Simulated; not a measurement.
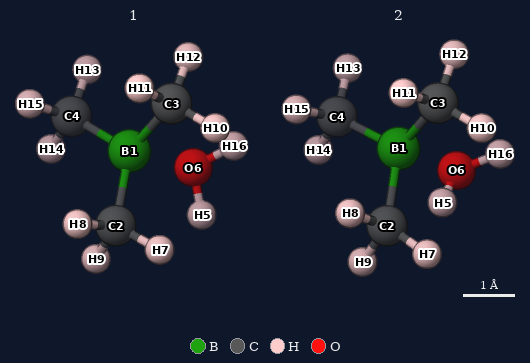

Two geometries of C$_{3}$H$_{11}$BO (started from a transition state, displaced along its imaginary mode), drawn at one scale. One is the start of a relaxation, the other its converged end. Style: ball-and-stick. Shown at a tilt.

Theory: RKS PBE0-D4/def2-TZVP. Settings: force threshold 0.005 eV/Å; at most 200 steps.

Question: Which of the two is the end point?

Answer: Structure 1 is the relaxed one. H5 moves most after the best rigid fit: 0.72 Å. By element the largest moves are H 0.72 Å, C 0.18 Å, B 0.13 Å, O 0.07 Å. Some distances before and after: B1–H5 1.573 → 2.324 Å, B1–O6 1.742 → 1.871 Å, H5–O6 0.856 → 0.964 Å, B1–C2 1.633 → 1.599 Å. Among the angles between lasting bonds that change: B1–C2–H8 94.8° → 108.7°, B1–C2–H7 121.4° → 114.1°, B1–C2–H9 119.9° → 113.5°. The energy falls by 27.4 kcal/mol in 8 accepted moves (9 points after the start). Largest force component: 8.2 eV/Å at the start, 0.0042 eV/Å at the end. The line search rejected the trial step at point 8 of the run, counted from 0. The run took 24 s on 8 threads of Arm Neoverse V1 (shared host).
